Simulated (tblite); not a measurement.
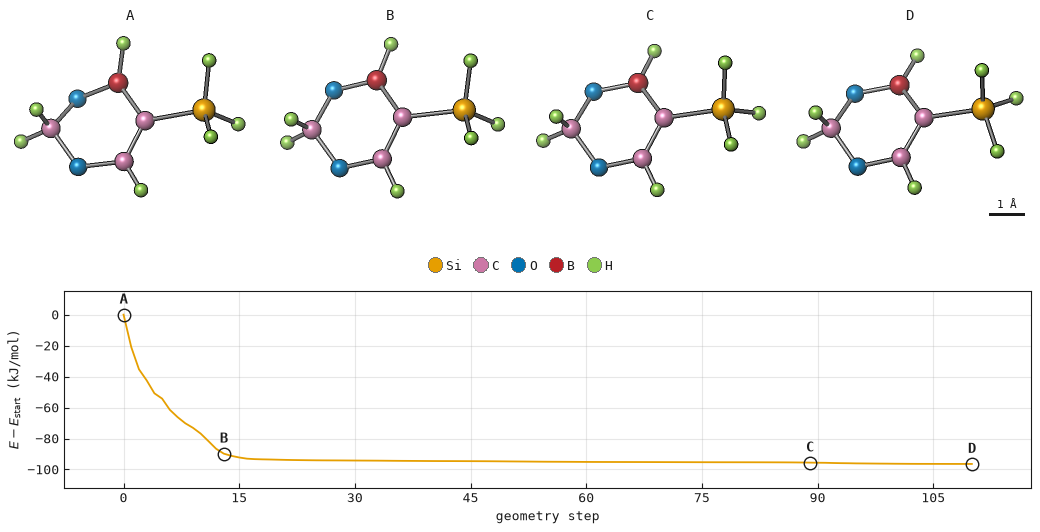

Frames of a relaxation of C₃H₇BO₂Si, marked on the history of the run. A ball-and-stick model, seen at a tilt.

Method: tblite, GFN2-xTB geometry optimisation, gas phase. 

Describe the path.

Over 110 geometry steps the energy falls by 96.4 kJ/mol. An H atom moves most after the best rigid fit: 1.19 Å. Largest moves by element: H 1.19 Å, O 0.31 Å, B 0.21 Å, C 0.16 Å, Si 0.10 Å. Near-neighbour distances that change, for instance: B–O 1.483 → 1.347 Å, C–O 1.414 → 1.362 Å, C–O 1.421 → 1.393 Å, C–Si 1.857 → 1.873 Å. Among the angles between lasting bonds that change: C–O–B 107.9° → 119.2°, O–C–H 119.4° → 109.7°, C–C–O 118.6° → 125.0°. Among other motions, torsion angles change about B–O by about 50°, C–Si by about 40°, C–O by about 25°. From step 0 to 13: an H atom moves most (0.58 Å), energy −89.8 kJ/mol. From step 13 to 89: H atoms move most (0.43 Å), energy −5.77 kJ/mol. From step 89 to 110: H atoms move most (0.44 Å), energy −0.86 kJ/mol.

| step | E − E(0), kJ/mol |
| --- | --- |
| 0 | 0.00 |
| 1 | -20.98 |
| 2 | -35.32 |
| 3 | -42.46 |
| 4 | -50.81 |
| 5 | -54.23 |
| 6 | -61.46 |
| 7 | -66.16 |
| 8 | -70.14 |
| 9 | -73.10 |
| 10 | -76.83 |
| 15 | -92.25 |
| 21 | -93.80 |
| 26 | -94.11 |
| 31 | -94.25 |
| 36 | -94.43 |
| 42 | -94.58 |
| 47 | -94.67 |
| 52 | -94.87 |
| 57 | -95.04 |
| 63 | -95.16 |
| 68 | -95.21 |
| 73 | -95.28 |
| 78 | -95.33 |
| 84 | -95.38 |
| 89 | -95.56 |
| 94 | -95.97 |
| 99 | -96.24 |
| 105 | -96.39 |
| 110 | -96.43 |

Timing: the GFN2-xTB geometry optimisation behind this (14 atoms in its input) took 1 s on one thread of Arm Neoverse N1, with a peak memory of 0.18 GiB. The host was shared with other jobs, which can slow a run.
